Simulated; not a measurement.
# Tl2Pb: one candidate structure, part 2 of 2

Where does Tl2Pb go from the start given, Li2Pt type (P6/mmm, No. 191)?

DFT PBE, scalar-relativistic, plane waves, PAW.

## Step 3: Full relaxation

input.yaml

```yaml
crystal:
  lattice:
    - [5.4682623797, 0.0, 0.0]
    - [-2.7341311898, 4.7356541355, 0.0]
    - [0.0, 0.0, 3.4761227222]
  atoms:
    - { symbol: Tl, position: [0.3333333333, 0.6666666667, 0.5] }
    - { symbol: Tl, position: [0.6666666667, 0.3333333333, 0.5] }
    - { symbol: Pb, position: [0.0, 0.0, 0.0] }
basis:
  ecutwfc: 420
kpoints:
  mp_grid: { grid: [12, 12, 14] }
hamiltonian:
  xc: pbe
scf:
  occupations: { method: gaussian, width: 0.1 }
output:
  forces: true
  stress: true
  eigenvalues: true
relax:
  adjacent_minimum: "off"
  f_tol: 0.01
  max_steps: 80
  cell: { stress_tol: 0.05 }
```

Run with:

```console
$ dft run input.yaml --threads 1 --pin off --max-ram 2560MiB --backend cpu --events-out ev --progress --plain --runs-dir out
```

Standard output:

```text
Warning: RAYON_NUM_THREADS=1 ignored (pool sized by the plan → 1); use --threads N
Engine: dft, aarch64-unknown-linux-gnu
Pseudopotentials: kind: paw
Pseudopotential: Tl, paw, valence charge 13, recommended cutoff 420 eV (normal), Tl.paw
Pseudopotential: Pb, paw, valence charge 14, recommended cutoff 420 eV (normal), Pb.paw
Functional definition: PBE
  parameter kappa = 0.804
  parameter beta = 0.06672455060314922
  exchange = pbe_x(kappa = kappa, mu = beta*pi^2/3)
  correlation = pbe_c(beta = beta)
Crystal: 3 atoms, lattice volume = 90.017 Å³
Basis set: ecut = 420 eV, 1733 PW (Γ), exchange–correlation on 80×80×48 points (8 copies of the dense FFT grid, shifted against one another)
Bands: 24, of which v1, the nominal top of the filled ones, is band 20 counted from 1 (19 counted from 0)
Symmetry: 24 space group operations
Space group: P6/mmm (ITA 191), of the structure as read, at distance tolerance 4.5e-5 Å
k-points: 152 of 2016
Non-local potential: Tl, projectors of the file, l = 0: 2, l = 1: 2, l = 2: 2, l = 3: 1
Non-local potential: Pb, projectors of the file, l = 0: 2, l = 1: 2, l = 2: 2, l = 3: 2
PAW form: soft (Blöchl's): semilocal exchange-correlation on the pseudo side does not see the compensation charge
PAW one-centre angular grid: Tl, 590 points (default); XC on 64 Gauss nodes
PAW one-centre angular grid: Pb, 590 points (default); XC on 64 Gauss nodes
Initial density: superposition of atomic densities (neutral atoms: chi_scale 0, normalization atom), corrected by the library's trained network
Initial wavefunctions: pseudopotential atomic-orbital guess
Functional: x = pbe(κ = 0.804, μ = 0.2195149727645171), c = pbe(β = 0.06672455060314922)
SCF iter   1: F=—  HF=-34794.563585 eV  |F-HF|=—  |Δ(HF+E_count)|=         —  Δρ=1.08e-3  dr2=2.39e-3  ethr=1.77e-3  ⟨swp⟩=6.4  Hψ=17092  notcnv=0
preconditioner: auto → Kerker (q_TF=auto, 2.383 Å⁻¹)  [metal: Δε(μ)=0.013 eV  Ē_g=13.655 eV  σ=0.100 eV  W_gap=0.07  n_scr=26 (ndim 8)  ℏωp=24.8 eV  f_vac=0.000  D(μ)=1.60/eV (n_scr^D=6)]
SCF iter   2: F=—  HF=-34794.560779 eV  |F-HF|=—  |Δ(HF+E_count)|=   2.81e-3  Δρ=6.69e-4  dr2=1.00e-3  ethr=5.97e-6  ⟨swp⟩=2.3  Hψ=7058  notcnv=0
SCF iter   3: F=—  HF=-34794.560617 eV  |F-HF|=—  |Δ(HF+E_count)|=   1.62e-4  Δρ=2.29e-4  dr2=8.50e-5  ethr=2.51e-6  ⟨swp⟩=2.4  Hψ=5061  notcnv=0
SCF iter   4: F=—  HF=-34794.560588 eV  |F-HF|=—  |Δ(HF+E_count)|=   2.81e-5  Δρ=8.58e-5  dr2=6.63e-6  ethr=2.12e-7  ⟨swp⟩=2.2  Hψ=4746  notcnv=0
SCF iter   5: F=—  HF=-34794.560588 eV  |F-HF|=—  |Δ(HF+E_count)|=   1.02e-7  Δρ=1.94e-5  dr2=2.62e-7  ethr=1.66e-8  ⟨swp⟩=2.0  Hψ=6688  notcnv=0
SCF iter   6: F=-34794.560588 eV  HF=-34794.560588 eV  |F-HF|=2.20e-8  |Δ(HF+E_count)|=   9.48e-8  Δρ=6.80e-6  dr2=3.69e-8  ethr=2.50e-10  ⟨swp⟩=6.2  Hψ=15689  notcnv=0
SCF 1 converged in 6 iterations: F = -34794.560588 eV  dr2 = 3.69e-8
relax step   1: F+E_penalty+E_count = -34794.56058846 eV  Δ(F+E_penalty+E_count) = +0.000e0 eV  max|allowed force component| = 1.311e-17 eV/Å  Δτ_max = 0.0000 Å  P = +2.084 GPa  Ω = 90.017 Å³  (6 SCF iters, dr2 threshold 1.00e-7 eV, accepted)
Crystal: 3 atoms, lattice volume = 94.801 Å³
Basis set: ecut = 420 eV, 1835 PW (Γ), exchange–correlation on 80×80×48 points (8 copies of the dense FFT grid, shifted against one another)
Initial density: handed on by an earlier stage of this run
Initial wavefunctions: those handed on with the density
iter 1 solved again at ethr=1.27e-5 eV; its pass at ethr=3.10e-3 eV (dr2=5.09e-3 eV) is discarded
SCF iter   1: F=—  HF=-34794.607405 eV  |F-HF|=—  |Δ(HF+E_count)|=         —  Δρ=1.44e-3  dr2=6.02e-3  ethr=1.27e-5  ⟨swp⟩=2.1  Hψ=23358  notcnv=0
preconditioner: auto → Kerker (q_TF=auto, 2.363 Å⁻¹)  [metal: Δε(μ)=0.028 eV  Ē_g=13.529 eV  σ=0.100 eV  W_gap=0.16  n_scr=26 (ndim 8)  ℏωp=24.1 eV  f_vac=0.000  D(μ)=1.98/eV (n_scr^D=8)]
SCF iter   2: F=—  HF=-34794.606357 eV  |F-HF|=—  |Δ(HF+E_count)|=   1.05e-3  Δρ=9.06e-4  dr2=2.46e-3  ethr=1.27e-5  ⟨swp⟩=1.3  Hψ=3701  notcnv=0
SCF iter   3: F=—  HF=-34794.605648 eV  |F-HF|=—  |Δ(HF+E_count)|=   7.10e-4  Δρ=1.62e-4  dr2=7.48e-5  ethr=6.14e-6  ⟨swp⟩=2.0  Hψ=4004  notcnv=0
SCF iter   4: F=—  HF=-34794.605617 eV  |F-HF|=—  |Δ(HF+E_count)|=   3.08e-5  Δρ=3.94e-5  dr2=1.24e-6  ethr=1.87e-7  ⟨swp⟩=2.0  Hψ=4124  notcnv=0
SCF iter   5: F=-34794.605617 eV  HF=-34794.605617 eV  |F-HF|=8.99e-8  |Δ(HF+E_count)|=   4.14e-7  Δρ=1.36e-5  dr2=1.89e-7  ethr=7.50e-10  ⟨swp⟩=7.0  Hψ=17670  notcnv=0
SCF 2 converged in 5 iterations: F = -34794.605617 eV  dr2 = 1.89e-7
relax step   2: F+E_penalty+E_count = -34794.60561714 eV  Δ(F+E_penalty+E_count) = -4.503e-2 eV  max|allowed force component| = 4.857e-17 eV/Å  Δτ_max = 0.0000 Å  P = +0.194 GPa  Ω = 94.801 Å³  energy of the carried Pulay correction = -1.094e-3 eV  (5 SCF iters, dr2 threshold 3.00e-7 eV, accepted)
Crystal: 3 atoms, lattice volume = 95.537 Å³
Basis set: ecut = 420 eV, 1859 PW (Γ), exchange–correlation on 80×80×48 points (8 copies of the dense FFT grid, shifted against one another)
iter 1 solved again at ethr=9.45e-7 eV; its pass at ethr=3.10e-3 eV (dr2=3.78e-4 eV) is discarded
SCF iter   1: F=—  HF=-34794.614213 eV  |F-HF|=—  |Δ(HF+E_count)|=         —  Δρ=4.52e-4  dr2=3.49e-4  ethr=9.45e-7  ⟨swp⟩=2.1  Hψ=23195  notcnv=0
preconditioner: auto → Kerker (q_TF=auto, 2.360 Å⁻¹)  [metal: Δε(μ)=0.001 eV  Ē_g=13.498 eV  σ=0.100 eV  W_gap=0.00  n_scr=26 (ndim 8)  ℏωp=24.0 eV  f_vac=0.000  D(μ)=2.28/eV (n_scr^D=8)]
SCF iter   2: F=—  HF=-34794.614168 eV  |F-HF|=—  |Δ(HF+E_count)|=   4.51e-5  Δρ=3.15e-4  dr2=1.76e-4  ethr=8.71e-7  ⟨swp⟩=1.0  Hψ=3648  notcnv=0
SCF iter   3: F=—  HF=-34794.614127 eV  |F-HF|=—  |Δ(HF+E_count)|=   4.06e-5  Δρ=5.71e-5  dr2=5.74e-6  ethr=4.39e-7  ⟨swp⟩=2.5  Hψ=5088  notcnv=0
SCF iter   4: F=—  HF=-34794.614127 eV  |F-HF|=—  |Δ(HF+E_count)|=   3.39e-8  Δρ=1.49e-5  dr2=3.04e-7  ethr=1.44e-8  ⟨swp⟩=2.3  Hψ=5335  notcnv=0
SCF iter   5: F=-34794.614127 eV  HF=-34794.614127 eV  |F-HF|=7.40e-9  |Δ(HF+E_count)|=   8.30e-8  Δρ=3.24e-6  dr2=2.46e-8  ethr=7.50e-10  ⟨swp⟩=5.2  Hψ=13844  notcnv=0
SCF 3 converged in 5 iterations: F = -34794.614127 eV  dr2 = 2.46e-8
relax step   3: F+E_penalty+E_count = -34794.61412713 eV  Δ(F+E_penalty+E_count) = -8.510e-3 eV  max|allowed force component| = 4.626e-17 eV/Å  Δτ_max = 0.0000 Å  P = -0.051 GPa  Ω = 95.537 Å³  energy of the carried Pulay correction = -1.257e-3 eV  (5 SCF iters, dr2 threshold 3.00e-7 eV, accepted)
Crystal: 3 atoms, lattice volume = 95.621 Å³
Basis set: ecut = 420 eV, 1907 PW (Γ), exchange–correlation on 80×80×48 points (8 copies of the dense FFT grid, shifted against one another)
iter 1 solved again at ethr=3.48e-6 eV; its pass at ethr=3.10e-3 eV (dr2=1.39e-3 eV) is discarded
SCF iter   1: F=—  HF=-34794.617572 eV  |F-HF|=—  |Δ(HF+E_count)|=         —  Δρ=9.19e-4  dr2=1.62e-3  ethr=3.48e-6  ⟨swp⟩=2.0  Hψ=23452  notcnv=0
preconditioner: auto → Kerker (q_TF=auto, 2.359 Å⁻¹)  [metal: Δε(μ)=0.027 eV  Ē_g=13.510 eV  σ=0.100 eV  W_gap=0.15  n_scr=26 (ndim 8)  ℏωp=24.0 eV  f_vac=0.000  D(μ)=1.86/eV (n_scr^D=6)]
SCF iter   2: F=—  HF=-34794.617356 eV  |F-HF|=—  |Δ(HF+E_count)|=   2.16e-4  Δρ=6.37e-4  dr2=7.95e-4  ethr=3.48e-6  ⟨swp⟩=1.0  Hψ=3648  notcnv=0
SCF iter   3: F=—  HF=-34794.617157 eV  |F-HF|=—  |Δ(HF+E_count)|=   1.99e-4  Δρ=1.23e-4  dr2=3.05e-5  ethr=1.99e-6  ⟨swp⟩=2.0  Hψ=4141  notcnv=0
SCF iter   4: F=—  HF=-34794.617156 eV  |F-HF|=—  |Δ(HF+E_count)|=   1.69e-6  Δρ=3.25e-5  dr2=1.22e-6  ethr=7.63e-8  ⟨swp⟩=2.0  Hψ=4170  notcnv=0
SCF iter   5: F=-34794.617156 eV  HF=-34794.617156 eV  |F-HF|=2.26e-9  |Δ(HF+E_count)|=   4.70e-7  Δρ=1.05e-5  dr2=1.31e-7  ethr=7.50e-10  ⟨swp⟩=6.2  Hψ=16723  notcnv=0
SCF 4 converged in 5 iterations: F = -34794.617156 eV  dr2 = 1.31e-7
relax step   4: F+E_penalty+E_count = -34794.61715597 eV  Δ(F+E_penalty+E_count) = -3.029e-3 eV  max|allowed force component| = 3.238e-17 eV/Å  Δτ_max = 0.0000 Å  P = +0.028 GPa  Ω = 95.621 Å³  energy of the carried Pulay correction = -1.279e-3 eV  (5 SCF iters, dr2 threshold 3.00e-7 eV, accepted)
Crystal: 3 atoms, lattice volume = 95.453 Å³
Basis set: ecut = 420 eV, 1883 PW (Γ), exchange–correlation on 80×80×48 points (8 copies of the dense FFT grid, shifted against one another)
iter 1 solved again at ethr=5.91e-7 eV; its pass at ethr=3.10e-3 eV (dr2=2.36e-4 eV) is discarded
SCF iter   1: F=—  HF=-34794.619011 eV  |F-HF|=—  |Δ(HF+E_count)|=         —  Δρ=3.07e-4  dr2=1.60e-4  ethr=5.91e-7  ⟨swp⟩=2.6  Hψ=22401  notcnv=0
preconditioner: auto → Kerker (q_TF=auto, 2.360 Å⁻¹)  [metal: Δε(μ)=0.020 eV  Ē_g=13.508 eV  σ=0.100 eV  W_gap=0.11  n_scr=26 (ndim 8)  ℏωp=24.0 eV  f_vac=0.000  D(μ)=2.02/eV (n_scr^D=8)]
SCF iter   2: F=—  HF=-34794.618992 eV  |F-HF|=—  |Δ(HF+E_count)|=   1.88e-5  Δρ=2.16e-4  dr2=8.23e-5  ethr=4.01e-7  ⟨swp⟩=1.0  Hψ=3648  notcnv=0
SCF iter   3: F=—  HF=-34794.618973 eV  |F-HF|=—  |Δ(HF+E_count)|=   1.95e-5  Δρ=4.19e-5  dr2=3.27e-6  ethr=2.06e-7  ⟨swp⟩=2.2  Hψ=4640  notcnv=0
SCF iter   4: F=-34794.618973 eV  HF=-34794.618973 eV  |F-HF|=1.74e-8  |Δ(HF+E_count)|=   5.13e-8  Δρ=6.76e-6  dr2=5.24e-8  ethr=7.50e-10  ⟨swp⟩=3.6  Hψ=16860  notcnv=0
SCF 5 converged in 4 iterations: F = -34794.618973 eV  dr2 = 5.24e-8
relax step   5: F+E_penalty+E_count = -34794.61897282 eV  Δ(F+E_penalty+E_count) = -1.817e-3 eV  max|allowed force component| = 2.236e-17 eV/Å  Δτ_max = 0.0000 Å  P = +0.027 GPa  Ω = 95.453 Å³  energy of the carried Pulay correction = -1.241e-3 eV  (4 SCF iters, dr2 threshold 3.00e-7 eV, accepted)
Crystal: 3 atoms, lattice volume = 95.552 Å³
iter 1 solved again at ethr=1.86e-8 eV; its pass at ethr=3.10e-3 eV (dr2=7.45e-6 eV) is discarded
SCF iter   1: F=—  HF=-34794.618969 eV  |F-HF|=—  |Δ(HF+E_count)|=         —  Δρ=4.01e-5  dr2=5.27e-6  ethr=1.86e-8  ⟨swp⟩=3.5  Hψ=22295  notcnv=0
preconditioner: auto → Kerker (q_TF=auto, 2.360 Å⁻¹)  [metal: Δε(μ)=0.022 eV  Ē_g=13.505 eV  σ=0.100 eV  W_gap=0.12  n_scr=26 (ndim 8)  ℏωp=24.0 eV  f_vac=0.000  D(μ)=2.04/eV (n_scr^D=8)]
SCF iter   2: F=—  HF=-34794.618969 eV  |F-HF|=—  |Δ(HF+E_count)|=   3.25e-7  Δρ=2.69e-5  dr2=2.45e-6  ethr=1.32e-8  ⟨swp⟩=1.0  Hψ=3650  notcnv=0
SCF iter   3: F=—  HF=-34794.618968 eV  |F-HF|=—  |Δ(HF+E_count)|=   6.25e-7  Δρ=4.64e-6  dr2=4.76e-8  ethr=6.12e-9  ⟨swp⟩=2.0  Hψ=4175  notcnv=0
SCF iter   4: F=-34794.618968 eV  HF=-34794.618968 eV  |F-HF|=6.48e-10  |Δ(HF+E_count)|=   2.70e-9  Δρ=1.65e-6  dr2=4.56e-9  ethr=2.05e-11  ⟨swp⟩=4.8  Hψ=13773  notcnv=0
SCF 6 converged in 4 iterations: F = -34794.618968 eV  dr2 = 4.56e-9
relax step   6: F+E_penalty+E_count = -34794.61896825 eV  Δ(F+E_penalty+E_count) = +4.571e-6 eV  max|allowed force component| = 2.082e-17 eV/Å  Δτ_max = 0.0000 Å  P = -0.007 GPa  Ω = 95.552 Å³  energy of the carried Pulay correction = -1.263e-3 eV  (4 SCF iters, dr2 threshold 8.19e-9 eV, accepted)
Initial wavefunctions: pseudopotential atomic-orbital guess (no wavefunctions were taken with the density)
iter 1 solved again at ethr=9.00e-8 eV; its pass at ethr=3.10e-3 eV (dr2=3.60e-5 eV) is discarded
SCF iter   1: F=—  HF=-34794.620085 eV  |F-HF|=—  |Δ(HF+E_count)|=         —  Δρ=1.18e-4  dr2=2.33e-6  ethr=9.00e-8  ⟨swp⟩=3.1  Hψ=27878  notcnv=0
preconditioner: auto → Kerker (q_TF=auto, 2.360 Å⁻¹)  [metal: Δε(μ)=0.021 eV  Ē_g=13.505 eV  σ=0.100 eV  W_gap=0.12  n_scr=26 (ndim 8)  ℏωp=24.0 eV  f_vac=0.000  D(μ)=2.04/eV (n_scr^D=8)]
SCF iter   2: F=—  HF=-34794.620096 eV  |F-HF|=—  |Δ(HF+E_count)|=   1.18e-5  Δρ=6.05e-5  dr2=5.12e-7  ethr=5.81e-9  ⟨swp⟩=2.3  Hψ=6216  notcnv=0
SCF iter   3: F=—  HF=-34794.620100 eV  |F-HF|=—  |Δ(HF+E_count)|=   3.26e-6  Δρ=8.90e-6  dr2=1.90e-8  ethr=1.28e-9  ⟨swp⟩=2.0  Hψ=6290  notcnv=0
SCF iter   4: F=—  HF=-34794.620100 eV  |F-HF|=—  |Δ(HF+E_count)|=   5.12e-8  Δρ=5.28e-7  dr2=4.50e-10  ethr=4.75e-11  ⟨swp⟩=2.0  Hψ=5894  notcnv=0
SCF iter   5: F=—  HF=-34794.620100 eV  |F-HF|=—  |Δ(HF+E_count)|=  1.31e-10  Δρ=2.17e-7  dr2=5.77e-11  ethr=1.00e-12  ⟨swp⟩=6.5  Hψ=19485  notcnv=0
SCF iter   6: F=-34794.620100 eV  HF=-34794.620100 eV  |F-HF|=1.46e-11  |Δ(HF+E_count)|=    0.00e0  Δρ=5.43e-8  dr2=5.55e-12  ethr=1.00e-12  ⟨swp⟩=5.3  Hψ=14566  notcnv=0
SCF 7 converged in 6 iterations: F = -34794.620100 eV  dr2 = 5.55e-12
relax step   7: F+E_penalty+E_count = -34794.62009969 eV  Δ(F+E_penalty+E_count) = -1.131e-3 eV  max|allowed force component| = 3.238e-17 eV/Å  Δτ_max = 0.0000 Å  P = -0.016 GPa  Ω = 95.552 Å³  stress off target by 1.82e-2 GPa  SCF on the basis re-selected at this cell (its energy is not comparable with the rows above)  (6 SCF iters)
basis re-selected at this cell: Δ(F+E_penalty+E_count) = -1.131e-3 eV, ΔP = -0.009 GPa vs the last step (what re-selecting the basis moved, of the pressure what is left beyond the Pulay correction that the steps carried, after the strain that the cell walked since its last selection, with what the two solves' SCF thresholds leave and, on support functions, any second-order correction that the steps lacked; it is no measure of the basis error at this ecutwfc). This SCF's stress stands 1.82e-2 GPa from its target on what of the cell is left free (relax.cell.stress_tol is 5.00e-2 GPa) and its largest allowed force component is 3.24e-17 eV/Å (relax.f_tol is 1.00e-2 eV/Å): within both
SCF converged after 6 iterations
Free energy (F): -34794.620100 eV
Harris-Foulkes:  -34794.620100 eV  (|F-HF|=1.46e-11)
Internal energy: -34794.609908 eV  (E = F + TS)
E sigma→0 (E₀):  -34794.615004 eV
Entropy (-TS):   -0.010192 eV (-3.397 meV/atom)
Fermi energy:    9.435538 eV
--- Per-component energies (eV) ---
  E_band       = -67.016151
  E_kinetic    = 954.262659
  E_local      = -2932.890283  (includes V_loc(G=0)·N_el)
  E_nonlocal   = 983.750481
  E_hartree    = 1111.486076
  E_xc         = -681.461377
  E_vxc        = -415.662919  (∫ρ·V_xc dr)
  E_paw        = -30733.374440  (= ΣΔE_a)
  E_vpaw       = -879.448314  (= ΣTr[D̂ρ^β])
  E_aug_tail   = 0.000116  (compensation charges beyond the density's cutoff)
  E_ewald      = -3496.383140
  E_smearing   = -0.010192  (= −TS)
  E_closure    = 0.000000  (closes the sum)
  Σ components = -34794.620100   (vs F -34794.620100, Δ=0.00e0)
--- Forces (eV/Å), atoms counted from 1 ---
  atom   1  Tl     0.00000000     0.00000000     0.00000000
  atom   2  Tl    -0.00000000    -0.00000000    -0.00000000
  atom   3  Pb    -0.00000000     0.00000000     0.00000000
  max |Σ_I F_I| component: 6.94e-18 eV/Å
--- Stress (GPa, compression-positive) ---
       -0.018203      -0.000000      -0.000000
        0.000000      -0.018203       0.000000
       -0.000000       0.000000      -0.011924
  P = ⅓ Tr σ = -0.0161 GPa (-0.161 kbar)
--- Band table (eV; the first three rows and the last of 152) ---
  k-point 0: bands = ["-7.6995", "-7.5282", "-7.5282", "-7.4481", "-7.4481", "-2.4466", "-2.2309", "-2.1351", "-2.1351", "-1.9894", "-1.9894", "-1.9592", "-1.9592", "-1.8101", "-1.8101", "-0.8997", "3.0281", "4.8691", "8.1434", "8.1434", "8.7252", "8.7252", "13.7649", "17.6522"]
  k-point 1: bands = ["-7.6822", "-7.5275", "-7.5275", "-7.4546", "-7.4546", "-2.4235", "-2.1998", "-2.1339", "-2.1339", "-1.9871", "-1.9871", "-1.9723", "-1.9723", "-1.8202", "-1.8202", "-0.8276", "3.0706", "4.9268", "8.2200", "8.2200", "8.7995", "8.7995", "12.9945", "17.2782"]
  k-point 2: bands = ["-7.6340", "-7.5256", "-7.5256", "-7.4729", "-7.4729", "-2.3598", "-2.1308", "-2.1308", "-2.1122", "-2.0086", "-2.0086", "-1.9811", "-1.9811", "-1.8481", "-1.8481", "-0.6103", "3.1933", "5.1020", "8.4468", "8.4468", "9.0167", "9.0167", "11.5627", "15.6465"]
  k-point 151: bands = ["-7.5780", "-7.5780", "-7.5118", "-7.5118", "-7.3506", "-2.3011", "-2.2990", "-2.1327", "-2.1327", "-2.1148", "-2.1148", "-1.9794", "-1.7167", "-1.6820", "-1.6820", "2.4143", "4.6116", "4.6116", "6.4413", "7.7338", "7.7338", "12.1427", "12.7264", "12.7264"]
--- Relaxed structure (6 steps of the walk, 6 accepted, 1 SCFs on fresh bases) ---
  F+E_penalty+E_count = -34794.62009969 eV   max|allowed force component| = 3.238e-17 eV/Å   (the final SCF, on the basis selected at the relaxed cell)
  cell:  # Å, volume = 95.5520 Å³
    - [5.719235637030341, -3.0192436759318636e-11, 1.6460915039579308e-18]
    - [-2.859617818489023, 4.953003351912647, -8.23045751971433e-19]
    - [1.0464048142418006e-18, 6.958644884604484e-33, 3.3731324541218943]
  atoms:
    - { symbol: Tl, position: [0.33333333333333337, 0.6666666666666666, 0.5] }
    - { symbol: Tl, position: [0.6666666666666667, 0.33333333333333326, 0.5] }
    - { symbol: Pb, position: [-2.9395525708521763e-34, -6.778120085803744e-36, 0.0] }
```

It took 3.8 min on 1 thread of Arm Neoverse N1, shared host; peak memory 0.55 GiB.

Step by step:

| step | energy from step 1 (eV/cell) | largest force component (eV/Å) | pressure (GPa) | volume (Å³) |
| --- | --- | --- | --- | --- |
| 1 | 0.0000 | 0.0000 | 2.08 | 90.02 |
| 2 | -0.0450 | 0.0000 | 0.19 | 94.80 |
| 3 | -0.0535 | 0.0000 | -0.05 | 95.54 |
| 4 | -0.0566 | 0.0000 | 0.03 | 95.62 |
| 5 | -0.0584 | 0.0000 | 0.03 | 95.45 |
| 6 | -0.0584 | 0.0000 | -0.01 | 95.55 |
| 7 | -0.0595 | 0.0000 | -0.02 | 95.55 |

Step 1 is the start. Step 7 repeats the geometry before it on a plane-wave basis chosen anew for that cell, so its energy need not be comparable with the rows above.

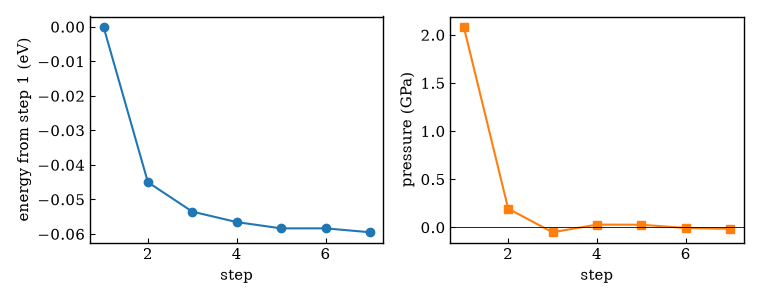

Energy and pressure along the relaxation.

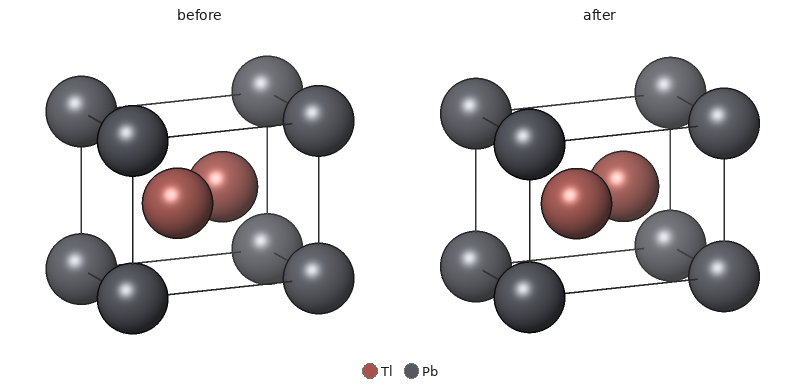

The structure before (left) and after (right) the relaxation, drawn at the same scale.

|  | before | after | change |
| --- | --- | --- | --- |
| a (Å) | 5.468 | 5.719 | +4.6 % |
| b (Å) | 5.468 | 5.719 | +4.6 % |
| c (Å) | 3.476 | 3.373 | -3.0 % |
| volume (Å³/atom) | 30.01 | 31.85 | +6.1 % |
| shortest distance (Å) | 3.157 | 3.302 | +4.6 % |
| space group (0.01 Å) | P6/mmm | P6/mmm | same |

The run keeps the 24 symmetry operations of the start, so it could not have lowered the symmetry.

## Step 4: Relaxation repeated from the new cell

Edit input.yaml of step 3 so:

```diff
@@ -2,5 +2,5 @@
   lattice:
-    - [5.4682623797, 0.0, 0.0]
-    - [-2.7341311898, 4.7356541355, 0.0]
-    - [0.0, 0.0, 3.4761227222]
+    - [5.719235637, 0.0, 0.0]
+    - [-2.8596178185, 4.9530033519, 0.0]
+    - [0.0, 0.0, 3.3731324541]
   atoms:
```

Run with:

```console
$ dft run input.yaml --threads 1 --pin off --max-ram 2560MiB --backend cpu --events-out ev --progress --plain --runs-dir out
```

Standard output, shortened:

```text
Warning: RAYON_NUM_THREADS=1 ignored (pool sized by the plan → 1); use --threads N
[...]
[... 4 set-up lines as earlier in the session ...]
[...]
Crystal: 3 atoms, lattice volume = 95.552 Å³
[...]
  F+E_penalty+E_count = -34794.62009969 eV   max|allowed force component| = 3.855e-17 eV/Å   (the final SCF, on the basis selected at the relaxed cell)
  cell:  # Å, volume = 95.5520 Å³
    - [5.719235637016584, 0.0, 0.0]
    - [-2.859617818508292, 4.953003351885638, 0.0]
    - [0.0, 0.0, 3.3731324541]
  atoms:
    - { symbol: Tl, position: [0.33333333333333337, 0.6666666666666667, 0.5] }
    - { symbol: Tl, position: [0.6666666666666665, 0.33333333333333337, 0.5] }
    - { symbol: Pb, position: [0.0, 0.0, 0.0] }
```

Wall time 78 s (1 thread of Arm Neoverse N1, shared host); peak memory 0.55 GiB.

The steps of the relaxation:

```
step  E - E(step 1) (eV/cell)  largest force component (eV/Å)  pressure (GPa)  volume (Å³)
   1                   0.0000                          0.0000           -0.02        95.55
   2                   0.0000                          0.0000           -0.02        95.55
```

Step 1 is the start. Step 2 repeats the geometry before it on a plane-wave basis chosen anew for that cell, so its energy need not be comparable with the rows above.

|  | before | after | change |
| --- | --- | --- | --- |
| a (Å) | 5.719 | 5.719 | 0.0 % |
| b (Å) | 5.719 | 5.719 | 0.0 % |
| c (Å) | 3.373 | 3.373 | 0.0 % |
| volume (Å³/atom) | 31.85 | 31.85 | 0.0 % |
| shortest distance (Å) | 3.302 | 3.302 | 0.0 % |
| space group (0.01 Å) | P6/mmm | P6/mmm | same |

The run keeps the 24 symmetry operations of the start, so it could not have lowered the symmetry.

## Step 5: Results

This closing draws on all 2 parts. Changes of volume or cell count from the first structure of part 1.

Formation energies count from the elements, computed with the same settings in runs not shown here.

| quantity | value |
| --- | --- |
| cell | a = 5.719 Å, b = 5.719 Å, c = 3.373 Å, α = 90.00°, β = 90.00°, γ = 120.00° |
| space group | P6/mmm (No. 191) |
| volume | 31.85 Å³/atom |
| gap on the mesh | none (metal) |
| formation energy from the elements | +0.033 eV/atom |

The space group stayed P6/mmm, and from the first guess the volume went from 30.01 to 31.85 Å³/atom. The formation energy of +0.03 eV/atom is positive, so the elements lie lower than this structure; another structure of the compound can lie lower. Spin-orbit coupling is left out for Pb, Tl.
